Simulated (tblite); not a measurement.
# C3HBrO (SMILES O=c1cc1Br): GFN1-xTB

What is the electronic atomisation energy of C3HBrO at GFN1-xTB? 

Program for the calculation: tblite 0.8.0.

18 further runs of the same task are left out: 18 set aside as unsound or not needed.

## 1. The system as given

C3HBrO has 6 atoms, charge 0, and is taken as a singlet. As SMILES, `O=c1cc1Br`. The shape was relaxed beforehand at GFN1-xTB.

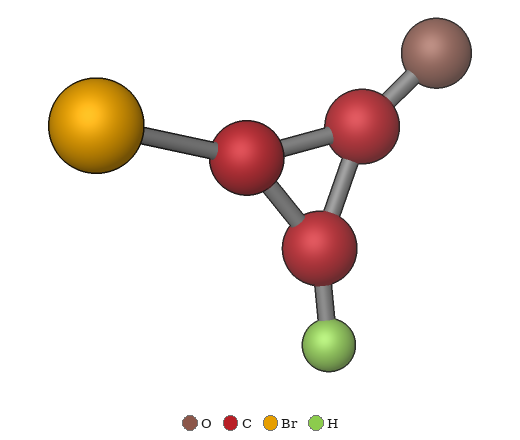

Viewed from a chosen angle; oxygen brown, carbon red, bromine amber, hydrogen green.

## 2. Vibrational wavenumbers at GFN1-xTB

geom.xyz

```xyz
6
start geometry
O      0.172352    -2.108908    -0.058791
C      0.108734    -0.924431     0.027000
C      0.397121     0.308247     0.680148
C     -0.324790     0.342957    -0.462364
Br    -1.187106     1.487658    -1.652815
H      0.833700     0.894476     1.466822
```

run.py

```python
import json
import numpy as np
from tblite.interface import Calculator
from tblite.interface import symbols_to_numbers
from ase.data import atomic_masses

symbols = list(map(str, np.loadtxt("geom.xyz", skiprows=2, usecols=0, dtype=str, ndmin=1)))
numbers = np.array(symbols_to_numbers(symbols))
positions = np.loadtxt("geom.xyz", skiprows=2, usecols=(1, 2, 3), ndmin=2) / 0.529177210903

xtb = Calculator("GFN1-xTB", numbers, positions, charge=0, uhf=0)
xtb.set("verbosity", 0)
xtb.set("accuracy", 0.01)
sp = xtb.singlepoint()
h = 0.005  # bohr
n = positions.size
H, D = np.zeros((n, n)), np.zeros((n, 3))
for a in range(n):
    g, d = [], []
    for sign in (1, -1):
        x = positions.ravel().copy()
        x[a] += sign * h
        xtb.update(x.reshape(-1, 3))
        y = xtb.singlepoint()
        g.append(y.get('gradient').ravel())
        d.append(y.get('dipole'))
    H[a], D[a] = (g[0] - g[1]) / (2 * h), (d[0] - d[1]) / (2 * h)
mass = np.repeat(atomic_masses[numbers], 3)
H = (H + H.T) / 2 / np.sqrt(np.outer(mass, mass))
# project out translations and rotations
com = positions - atomic_masses[numbers] @ positions / atomic_masses[numbers].sum()
T = [np.tile(v, len(numbers)) for v in np.eye(3)] + [np.cross(com, v).ravel() for v in np.eye(3)]
U, sv, _ = np.linalg.svd((np.array(T) * np.sqrt(mass)).T)
Q = U[:, (sv > 1e-3 * sv.max()).sum():]
w, V = np.linalg.eigh(Q.T @ H @ Q)
freq = np.sign(w) * np.sqrt(np.abs(w)) * 5140.487
inten = (((Q @ V).T / np.sqrt(mass)) @ D) ** 2
inten = inten.sum(axis=1) * 974.88
print(f"E = {sp.get('energy'):.8f} Eh, max gradient {np.abs(sp.get('gradient')).max():.2e} Eh/bohr")
print("mode   frequency/cm^-1   IR/(km/mol)")
for i, (v, s) in enumerate(zip(freq, inten), 1):
    print(f"{i:4d} {v:14.2f} {s:14.3f}")
zpe = freq[freq > 0].sum() / 2 / 219474.63
print(f"imaginary modes: {(freq < -10).sum()}, zero-point energy {zpe:.6f} Eh = {zpe * 2625.4996:.4f} kJ/mol")
out = {k: np.asarray(sp.get(k)).tolist() for k in ("energy", "gradient", "charges", "dipole", "orbital-energies", "orbital-occupations")}
out.update(symbols=symbols, positions=(positions * 0.529177210903).tolist(), frequencies=freq.tolist(), intensities=inten.tolist(), zpe=zpe)
json.dump(out, open("results.json", "w"))
```

The run is started by

```console
$ python run.py
```

What it wrote:

```text
E = -15.35492417 Eh, max gradient 1.35e-05 Eh/bohr
mode   frequency/cm^-1   IR/(km/mol)
   1         182.54          6.570
   2         249.15          0.890
   3         429.71          0.712
   4         535.89         32.776
   5         541.56         46.018
   6         730.78         52.766
   7         819.01          5.126
   8        1020.46          8.397
   9        1065.58         27.292
  10        1615.68        217.097
  11        2085.40        990.775
  12        3172.09          1.539
imaginary modes: 0, zero-point energy 0.028358 Eh = 74.4546 kJ/mol
```

Wall time 0.62 s (1 thread of Intel Xeon at 2.50GHz (Skylake/Cascade Lake), shared host).

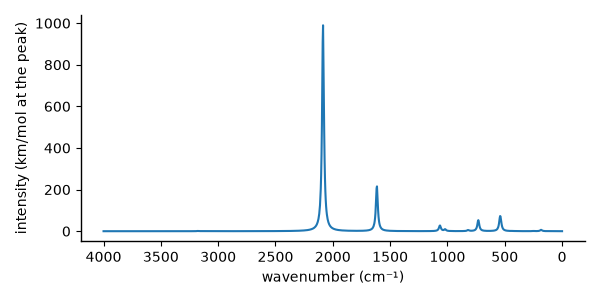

Harmonic infrared spectrum, unscaled, lines broadened by 10 cm⁻¹.

## 3. The Br atom: the energy at GFN1-xTB

script.py

```python
import json
import numpy as np
from tblite.interface import Calculator

symbols = ["Br"]
numbers = np.array([35])
positions = np.array([
    [0.000000, 0.000000, 0.000000],
]) / 0.52917721  # angstrom to bohr

calc = Calculator("GFN1-xTB", numbers, positions, charge=0, uhf=1)
calc.set("accuracy", 0.1)
calc.add("spin-polarization", 1.0)
result = calc.singlepoint()

print(f"E(total): {result.get('energy') * 2625.4996:.8f} kJ/mol")
eps = np.atleast_2d(result.get("orbital-energies")) * 27.211386
occ = np.atleast_2d(result.get("orbital-occupations"))
filled = occ.sum(axis=0) if eps.shape[0] == 1 else occ[0]
homo = np.nonzero(filled > 0.5)[0].max()
print(f"HOMO {eps[0, homo]:.4f} eV")
if homo + 1 < eps.shape[1]:
    print(f"LUMO {eps[0, homo + 1]:.4f} eV, gap {eps[0, homo + 1] - eps[0, homo]:.4f} eV")
mu = result.get("dipole") * 2.541746
print(f"Dipole moment: {np.linalg.norm(mu):.4f} D, components " + " ".join(f"{c:.4f}" for c in mu))
q = result.get("charges")
print("Charges:", " ".join(f"{s}{i + 1}={c:+.4f}" for i, (s, c) in enumerate(zip(symbols, q))))
out = {k: np.asarray(result.get(k)).tolist() for k in ("energy", "gradient", "charges", "dipole", "orbital-energies", "orbital-occupations")}
out.update(symbols=symbols, positions=(positions * 0.529177210903).tolist())
json.dump(out, open("results.json", "w"))
```

Run the same way, it converges to -3.82488 Eh (log not shown).

## 4. The C atom: the energy at GFN1-xTB

input.xyz

```xyz
1

C      0.000000     0.000000     0.000000
```

job.py

```python
"""GFN1-xTB single point"""
import json
import numpy as np
from tblite.interface import Calculator
from tblite.interface import symbols_to_numbers

symbols = list(map(str, np.loadtxt("input.xyz", skiprows=2, usecols=0, dtype=str, ndmin=1)))
numbers = np.array(symbols_to_numbers(symbols))
positions = np.loadtxt("input.xyz", skiprows=2, usecols=(1, 2, 3), ndmin=2) / 0.52917721

tb = Calculator("GFN1-xTB", numbers, positions, charge=0, uhf=2)
tb.set("accuracy", 0.1)
tb.add("spin-polarization", 1.0)
sp = tb.singlepoint()

print(f"total energy: {sp.get('energy'):.8f} Eh")
eps = np.atleast_2d(sp.get("orbital-energies")) * 27.211386
occ = np.atleast_2d(sp.get("orbital-occupations"))
filled = occ.sum(axis=0) if eps.shape[0] == 1 else occ[0]
homo = np.nonzero(filled > 0.5)[0].max()
print("  MO   occupation   energy/eV")
for i in range(max(0, homo - 4), min(eps.shape[1], homo + 5)):
    print(f"{i + 1:4d} {filled[i]:10.4f} {eps[0, i]:12.4f}")
mu = sp.get("dipole") * 2.541746
print(f"Dipole moment: {np.linalg.norm(mu):.4f} D, components " + " ".join(f"{c:.4f}" for c in mu))
q = sp.get("charges")
print("Charges:", " ".join(f"{s}{i + 1}={c:+.4f}" for i, (s, c) in enumerate(zip(symbols, q))))
out = {k: np.asarray(sp.get(k)).tolist() for k in ("energy", "gradient", "charges", "dipole", "orbital-energies", "orbital-occupations")}
out.update(symbols=symbols, positions=(positions * 0.529177210903).tolist())
json.dump(out, open("results.json", "w"))
```

The run is started by

```console
$ python job.py
```

What it wrote:

```text
------------------------------------------------------------
  cycle        total energy    energy error   density error
------------------------------------------------------------
      1     -1.784671808014  -1.7846718E+00   1.0000000E+00
      2     -1.784671808014   0.0000000E+00   6.0000000E-01
      3     -1.784671808014   0.0000000E+00   3.5996400E-05
      4     -1.784671808014   0.0000000E+00   1.1191048E-13
------------------------------------------------------------

 total:                                   0.001 sec
total energy: -1.78467181 Eh
  MO   occupation   energy/eV
   1     1.0000     -14.9491
   2     0.6667     -11.2868
   3     0.6667     -11.2868
   4     0.6667     -11.2868
Dipole moment: 0.0000 D, components 0.0000 0.0000 0.0000
Charges: C1=+0.0000
```

It took 0.23 s on 1 thread of Intel Xeon at 2.50GHz (Skylake/Cascade Lake), shared host.

## 5. The H atom: a single-point energy at GFN1-xTB

geom.xyz

```xyz
1

H      0.000000     0.000000     0.000000
```

job.py

```python
import json
import numpy as np
from ase.io import read
from tblite.ase import TBLite
from ase.units import Hartree
from ase.units import Debye

mol = read("geom.xyz")
start = mol.get_positions()

mol.calc = TBLite(
    method="GFN1-xTB",
    charge=0,
    multiplicity=2,
    accuracy=0.1,
    spin_polarization=1.0,
    verbosity=0,
)
print(f"E: {mol.get_potential_energy() / Hartree:.6f} Eh")
print(f"Dipole: {np.linalg.norm(mol.get_dipole_moment()) / Debye:.4f} D")
for a, q in zip(mol, mol.get_charges()):
    print(f"{a.symbol}{a.index + 1} {q:+.4f}")
json.dump(dict(energy=mol.get_potential_energy(), forces=mol.get_forces().tolist(), dipole=mol.get_dipole_moment().tolist(), charges=mol.get_charges().tolist(),
               symbols=mol.get_chemical_symbols(), start=start.tolist(), final=mol.positions.tolist()), open("results.json", "w"))
```

Run the same way, it converges to -0.43724 Eh (log not shown).

## 6. The O atom: the energy at GFN1-xTB

start.xyz

```xyz
1

O      0.000000     0.000000     0.000000
```

run.py

```python
import json
import numpy as np
from tblite.interface import Calculator
from tblite.interface import symbols_to_numbers

symbols = list(map(str, np.loadtxt("start.xyz", skiprows=2, usecols=0, dtype=str, ndmin=1)))
numbers = np.array(symbols_to_numbers(symbols))
positions = np.loadtxt("start.xyz", skiprows=2, usecols=(1, 2, 3), ndmin=2) / 0.5291772

calculator = Calculator("GFN1-xTB", numbers, positions, charge=0, uhf=2)
calculator.set("accuracy", 0.1)
calculator.add("spin-polarization", 1.0)
sp = calculator.singlepoint()

print(f"Total energy: {sp.get('energy') * 27.211386:.8f} eV")
eps = np.atleast_2d(sp.get("orbital-energies")) * 27.211386
occ = np.atleast_2d(sp.get("orbital-occupations"))
filled = occ.sum(axis=0) if eps.shape[0] == 1 else occ[0]
homo = np.nonzero(filled > 0.5)[0].max()
print(f"HOMO {eps[0, homo]:.4f} eV")
if homo + 1 < eps.shape[1]:
    print(f"LUMO {eps[0, homo + 1]:.4f} eV, gap {eps[0, homo + 1] - eps[0, homo]:.4f} eV")
mu = sp.get("dipole") * 2.541746
print(f"dipole: {np.linalg.norm(mu):.4f} D, components " + " ".join(f"{c:.4f}" for c in mu))
q = sp.get("charges")
print("Charges:", " ".join(f"{s}{i + 1}={c:+.4f}" for i, (s, c) in enumerate(zip(symbols, q))))
out = {k: np.asarray(sp.get(k)).tolist() for k in ("energy", "gradient", "charges", "dipole", "orbital-energies", "orbital-occupations")}
out.update(symbols=symbols, positions=(positions * 0.529177210903).tolist())
json.dump(out, open("results.json", "w"))
```

The run is started by

```console
$ python run.py
```

What it wrote:

```text
------------------------------------------------------------
  cycle        total energy    energy error   density error
------------------------------------------------------------
      1     -4.406538196070  -4.4065382E+00   1.0000000E+00
      2     -4.406538196070   0.0000000E+00   6.0000000E-01
      3     -4.406538196070   0.0000000E+00   3.5996400E-05
      4     -4.406538196070   0.0000000E+00   1.1191048E-13
------------------------------------------------------------

 total:                                   0.001 sec
Total energy: -119.90801178 eV
HOMO -19.4022 eV
dipole: 0.0000 D, components 0.0000 0.0000 0.0000
Charges: O1=+0.0000
```

It took 0.27 s on 1 thread of Intel Xeon at 2.50GHz (Skylake/Cascade Lake), shared host.

## 7. Summary of results

At GFN1-xTB:

```
                                      quantity         value
                        molecule: total energy  -15.35492 Eh
                       molecule: dipole moment        4.10 D
                         molecule: HOMO energy     -11.95 eV
                         molecule: LUMO energy      -8.52 eV
                       molecule: HOMO–LUMO gap       3.43 eV
            molecule: largest force on an atom    0.001 eV/Å
          molecule: lowest harmonic wavenumber      183 cm⁻¹
         molecule: highest harmonic wavenumber     3172 cm⁻¹
                   molecule: zero-point energy   74.5 kJ/mol
                         Br atom: total energy   -3.82488 Eh
                        Br atom: dipole moment        0.00 D
Br atom: HOMO energy (as the program lists it)     -13.19 eV
Br atom: LUMO energy (as the program lists it)      -3.67 eV
             Br atom: largest force on an atom    0.000 eV/Å
                          C atom: total energy   -1.78467 Eh
                         C atom: dipole moment        0.00 D
 C atom: HOMO energy (as the program lists it)     -11.29 eV
              C atom: largest force on an atom    0.000 eV/Å
                          H atom: total energy   -0.43724 Eh
                         H atom: dipole moment        0.00 D
              H atom: largest force on an atom    0.000 eV/Å
                          O atom: total energy   -4.40654 Eh
                         O atom: dipole moment        0.00 D
 O atom: HOMO energy (as the program lists it)     -19.40 eV
              O atom: largest force on an atom    0.000 eV/Å
                 electronic atomisation energy     36.252 eV
```

Taking the molecule apart into free atoms costs 36.25 eV (836 kcal/mol), before zero-point energy and without spin-orbit coupling. Tight-binding and semi-empirical models aren't fitted to free atoms, so this value can be far from the true one. All 12 modes (molecule) are real, so the shape is a minimum at this level.
